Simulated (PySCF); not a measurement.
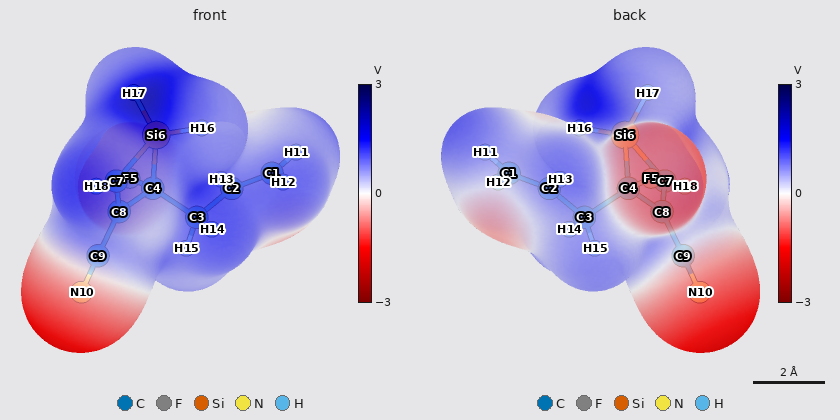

*C7H8FNSi (SMILES C=CC[C@]1(F)[SiH2]C=C1C#N). The molecular electrostatic potential painted on the density surface at 0.002 e/bohr³, seen from the front and from behind; red is negative and blue positive.*

Geometry: GFN2-xTB.

Level of theory: PBE0/pcSseg-1, SCF density, gas phase, non-relativistic (PySCF 2.14.0).

```xyz
18

C     2.8314    0.4405   -0.2096
C     1.9743   -0.4965   -0.5683
C     0.6873   -0.7742    0.1404
C    -0.4964   -0.3482   -0.7241
F    -0.5443   -1.1723   -1.8465
Si   -0.8017    1.5461   -1.1005
C    -2.2643    0.9217   -0.0690
C    -1.8300   -0.3505    0.0094
C    -2.4009   -1.4695    0.6300
N    -2.8399   -2.3995    1.1407
H     3.7415    0.6193   -0.7557
H     2.6679    1.0576    0.6593
H     2.1555   -1.1052   -1.4435
H     0.6411   -0.2234    1.0824
H     0.5987   -1.8450    0.3515
H     0.1114    2.4698   -0.4397
H    -1.0689    1.8295   -2.5022
H    -3.1716    1.3060    0.3688
```

**Which sites attract a positive test charge, and which a negative one?**

A positive charge is drawn to the negative regions and a negative charge to the positive ones. The most negative region (about −1.7 V) lies over N10, the most positive (about +1.9 V) over Si6. N10 is a likely acceptor of a hydrogen bond.

The PBE0/pcSseg-1 NMR shielding run behind this (18 atoms in its input) needed 55 s of wall time on one thread of Arm Neoverse V2, with a peak memory of 0.92 GiB. The host was shared, so the time is rough.
